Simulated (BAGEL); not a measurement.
# quartet CH4NOSi: levels of theory compared

Wanted: a comparison of 4 runs (UHF/STO-3G, UHF/6-31G*, ROHF/cc-pVDZ, UHF/cc-pVDZ) of quartet CH4NOSi. 

The calculation is run with BAGEL 1.2.2.

2 further runs of the same task are left out: 2 that didn't finish. Runs told in other sessions of the task aren't counted.

**1. Starting point**

CH4NOSi: 8 atoms, total charge 0, spin state quartet. SMILES of the parent species: `NC(=O)[SiH2]`. Geometry: relaxed at GFN2-xTB. That shape belongs to the parent species and isn't relaxed for this state.

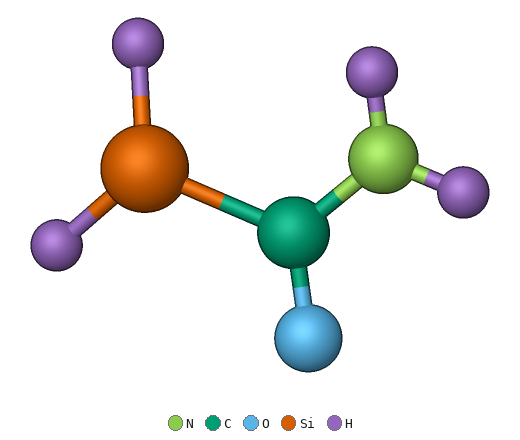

The structure, seen from a chosen angle (nitrogen green, carbon teal, oxygen blue, silicon orange, hydrogen purple).

**2. A single-point energy at UHF/STO-3G (density fitting with qzvpp-jkfit) (run 1)**

The input, input.json:

```json
{ "bagel" : [

{
  "title" : "molecule",
  "basis" : "sto-3g",
  "df_basis" : "qzvpp-jkfit",
  "angstrom" : true,
  "geometry" : [
    { "atom" : "N", "xyz" : [       0.095860,       1.353970,      -0.170390 ] },
    { "atom" : "C", "xyz" : [       0.637640,       0.115570,      -0.001580 ] },
    { "atom" : "O", "xyz" : [       1.846940,      -0.062770,      -0.045320 ] },
    { "atom" : "Si", "xyz" : [      -0.521540,      -1.310360,       0.349820 ] },
    { "atom" : "H", "xyz" : [       0.709190,       2.139400,      -0.316880 ] },
    { "atom" : "H", "xyz" : [      -0.892290,       1.517610,      -0.111050 ] },
    { "atom" : "H", "xyz" : [      -1.928160,      -1.119270,       0.024240 ] },
    { "atom" : "H", "xyz" : [       0.052360,      -2.634160,       0.271160 ] }
  ]
},

{
  "title" : "uhf",
  "nopen" : 3
},

{
  "title" : "print",
  "file" : "orbitals.molden",
  "orbitals" : true
}

]}
```

Started as:

```console
$ BAGEL_NUM_THREADS=1 BAGEL input.json > input.out
```

Log:

```text
* using 1 threads per process

  ===============================================================
  ===============================================================

  *** Geometry ***

  { "atom" : "N", "xyz" : [      0.181149,      2.558632,     -0.321990 ] },
  { "atom" : "C", "xyz" : [      1.204965,      0.218396,     -0.002986 ] },
  { "atom" : "O", "xyz" : [      3.490211,     -0.118618,     -0.085642 ] },
[... 4 lines of this table left out ...]
  { "atom" : "H", "xyz" : [      0.098946,     -4.977841,      0.512418 ] },

  Number of auxiliary basis functions:      429

  Since a DF basis is specified, we compute 2- and 3-index integrals:
    o Being stored without compression. Storage requirement is 0.003 GB

  Number of basis functions:       28
  Number of electrons      :       39

    * METHOD: MOLECULE                             0.13

  *** Open-shell HF ***

  === Nuclear Repulsion ===
   150.5619718426

      * DIIS with orbital gradients will be used.

  === UHF iteration (sto-3g) ===
      0       -452.54515800          0.03293737           0.03
      1       -452.66116962          0.01667007           0.03
      2       -452.69342571          0.00731834           0.03
[... 24 lines of this table left out ...]
     27       -452.70695438          0.00000001           0.03
    * SCF iteration converged.

    * S^2 (UHF) is 3.7598

    * Permanent dipole moment:
           (    0.543867,    -0.189353,    -0.014434) a.u.

    * METHOD: UHF                                  0.91

    * METHOD: PRINT                                0.00

  ===============================================================
```

Run time: 1.2 s. Hardware: 1 thread of Arm Neoverse V1, shared host; peak memory 0.084 GiB.

**3. The energy at UHF/6-31G(d) (density fitting with qzvpp-jkfit, spherical functions) (run 2)**

The input, input.json:

```json
{ "bagel": [

{
  "title": "molecule",
  "basis": "6-31gs.json",
  "df_basis": "qzvpp-jkfit",
  "angstrom": "true",
  "geometry": [
    { "atom": "N", "xyz": [       0.095860,       1.353970,      -0.170390 ] },
    { "atom": "C", "xyz": [       0.637640,       0.115570,      -0.001580 ] },
    { "atom": "O", "xyz": [       1.846940,      -0.062770,      -0.045320 ] },
    { "atom": "Si", "xyz": [      -0.521540,      -1.310360,       0.349820 ] },
    { "atom": "H", "xyz": [       0.709190,       2.139400,      -0.316880 ] },
    { "atom": "H", "xyz": [      -0.892290,       1.517610,      -0.111050 ] },
    { "atom": "H", "xyz": [      -1.928160,      -1.119270,       0.024240 ] },
    { "atom": "H", "xyz": [       0.052360,      -2.634160,       0.271160 ] }
  ]
},

{ "title": "uhf", "nopen": 3 },

{ "title": "print", "file": "orbitals.molden", "orbitals": "true" }

]}
```

The basis set 6-31G* is read from a file made from the Basis Set Exchange's data (not shown).

Started as:

```console
$ BAGEL_NUM_THREADS=1 BAGEL input.json > input.out
```

Log:

```text
* using 1 threads per process

  ===============================================================
  ===============================================================

  *** Geometry ***

  { "atom" : "N", "xyz" : [      0.181149,      2.558632,     -0.321990 ] },
  { "atom" : "C", "xyz" : [      1.204965,      0.218396,     -0.002986 ] },
  { "atom" : "O", "xyz" : [      3.490211,     -0.118618,     -0.085642 ] },
[... 4 lines of this table left out ...]
  { "atom" : "H", "xyz" : [      0.098946,     -4.977841,      0.512418 ] },

  Number of auxiliary basis functions:      429

  Since a DF basis is specified, we compute 2- and 3-index integrals:
    o Being stored without compression. Storage requirement is 0.016 GB

  Number of basis functions:       68
  Number of electrons      :       39

    * METHOD: MOLECULE                             0.18

  *** Open-shell HF ***

  === Nuclear Repulsion ===
   150.5619718426

      * DIIS with orbital gradients will be used.

  === UHF iteration (6-31gs.json) ===
      0       -457.89641562          0.04664626           0.08
      1       -458.07280612          0.03531015           0.08
      2       -458.14952773          0.02344298           0.08
[... 28 lines of this table left out ...]
     31       -458.22708527          0.00000001           0.08
    * SCF iteration converged.

    * S^2 (UHF) is 3.7718

    * Permanent dipole moment:
           (    0.494246,    -0.570759,     0.301468) a.u.

    * METHOD: UHF                                  2.66

    * METHOD: PRINT                                0.01

  ===============================================================
```

Wall time 3 s (1 thread of Arm Neoverse V1, shared host); peak memory 0.089 GiB.

**4. A single-point energy at ROHF/cc-pVDZ (density fitting with qzvpp-jkfit) (run 3)**

The input, calc.json:

```json
{ "bagel" : [

{
  "title" : "molecule",
  "basis" : "cc-pvdz.json",
  "df_basis" : "qzvpp-jkfit",
  "angstrom" : true,
  "geometry" : [
    { "atom" : "N", "xyz" : [       0.095860,       1.353970,      -0.170390 ] },
    { "atom" : "C", "xyz" : [       0.637640,       0.115570,      -0.001580 ] },
    { "atom" : "O", "xyz" : [       1.846940,      -0.062770,      -0.045320 ] },
    { "atom" : "Si", "xyz" : [      -0.521540,      -1.310360,       0.349820 ] },
    { "atom" : "H", "xyz" : [       0.709190,       2.139400,      -0.316880 ] },
    { "atom" : "H", "xyz" : [      -0.892290,       1.517610,      -0.111050 ] },
    { "atom" : "H", "xyz" : [      -1.928160,      -1.119270,       0.024240 ] },
    { "atom" : "H", "xyz" : [       0.052360,      -2.634160,       0.271160 ] }
  ]
},

{ "title" : "rohf", "nopen" : 3 },

{ "title" : "print", "file" : "orbitals.molden", "orbitals" : true }

]}
```

The basis set cc-pVDZ is read from a file made from the Basis Set Exchange's data (not shown).

Started as:

```console
$ BAGEL_NUM_THREADS=1 BAGEL calc.json > calc.out
```

Log:

```text
* using 1 threads per process

  ===============================================================
  ===============================================================

  *** Geometry ***

  { "atom" : "N", "xyz" : [      0.181149,      2.558632,     -0.321990 ] },
  { "atom" : "C", "xyz" : [      1.204965,      0.218396,     -0.002986 ] },
  { "atom" : "O", "xyz" : [      3.490211,     -0.118618,     -0.085642 ] },
[... 4 lines of this table left out ...]
  { "atom" : "H", "xyz" : [      0.098946,     -4.977841,      0.512418 ] },

  Number of auxiliary basis functions:      429

  Since a DF basis is specified, we compute 2- and 3-index integrals:
    o Being stored without compression. Storage requirement is 0.022 GB

  Number of basis functions:       80
  Number of electrons      :       39

    * METHOD: MOLECULE                             0.18

  *** Open-shell HF ***

  === Nuclear Repulsion ===
   150.5619718426

      * DIIS with orbital gradients will be used.

  === ROHF iteration (cc-pvdz.json) ===
      0       -458.00032477          0.02970196           0.10
      1       -458.14757770          0.02047155           0.10
      2       -458.19766899          0.01316512           0.10
[... 25 lines of this table left out ...]
     28       -458.25263402          0.00000001           0.10
    * SCF iteration converged.

    * S^2 (ROHF) is 3.7500

    * Permanent dipole moment:
           (    0.400308,    -0.673225,     0.280818) a.u.

    * METHOD: ROHF                                 3.05

    * METHOD: PRINT                                0.02

  ===============================================================
```

It took 3.6 s on 1 thread of Arm Neoverse V1, shared host; peak memory 0.1 GiB.

**5. The energy at UHF/cc-pVDZ (density fitting with qzvpp-jkfit) (run 4)**

Changes to calc.json since step 4:

```diff
@@ -19,3 +19,3 @@
 
-{ "title" : "rohf", "nopen" : 3 },
+{ "title" : "uhf", "nopen" : 3 },
```

The basis set cc-pVDZ is read from a file made from the Basis Set Exchange's data (not shown).

Started as:

```console
$ BAGEL_NUM_THREADS=1 BAGEL calc.json > calc.out
```

Log:

```text
* using 1 threads per process

  ===============================================================
  ===============================================================

  *** Geometry ***

  { "atom" : "N", "xyz" : [      0.181149,      2.558632,     -0.321990 ] },
  { "atom" : "C", "xyz" : [      1.204965,      0.218396,     -0.002986 ] },
  { "atom" : "O", "xyz" : [      3.490211,     -0.118618,     -0.085642 ] },
[... 4 lines of this table left out ...]
  { "atom" : "H", "xyz" : [      0.098946,     -4.977841,      0.512418 ] },

  Number of auxiliary basis functions:      429

  Since a DF basis is specified, we compute 2- and 3-index integrals:
    o Being stored without compression. Storage requirement is 0.022 GB

  Number of basis functions:       80
  Number of electrons      :       39

    * METHOD: MOLECULE                             0.19

  *** Open-shell HF ***

  === Nuclear Repulsion ===
   150.5619718426

      * DIIS with orbital gradients will be used.

  === UHF iteration (cc-pvdz.json) ===
      0       -458.00032477          0.02970196           0.10
      1       -458.16188780          0.01981549           0.10
      2       -458.21655408          0.01202685           0.10
[... 27 lines of this table left out ...]
     30       -458.26361557          0.00000001           0.10
    * SCF iteration converged.

    * S^2 (UHF) is 3.7728

    * Permanent dipole moment:
           (    0.418885,    -0.663117,     0.262704) a.u.

    * METHOD: UHF                                  3.16

    * METHOD: PRINT                                0.02

  ===============================================================
```

Wall time 3.6 s (1 thread of Arm Neoverse V1, shared host); peak memory 0.1 GiB.

**6. The series**

```csv
run,level,energy (Eh),dipole moment (D),⟨S²⟩,wall time
1,UHF/STO-3G (density fitting with qzvpp-jkfit),-452.706954,1.46,3.760,1.2 s
2,"UHF/6-31G* (density fitting with qzvpp-jkfit, spherical functions)",-458.227085,2.07,3.772,3 s
3,ROHF/cc-pVDZ (density fitting with qzvpp-jkfit),-458.252634,2.11,3.750,3.6 s
4,UHF/cc-pVDZ (density fitting with qzvpp-jkfit),-458.263616,2.10,3.773,3.6 s
```

**7. What came out**

```
            quantity          value
 run 4: total energy  -458.26362 Eh
run 4: dipole moment         2.10 D
         run 4: ⟨S²⟩          3.773
```

The dipole moment (its size) runs from 1.46 D (UHF/STO-3G) to 2.11 D (ROHF/cc-pVDZ). The two ends differ in method and basis. In run 1 the basis is minimal, so the values are rough. All runs together took 11 s, the longest 3.6 s.
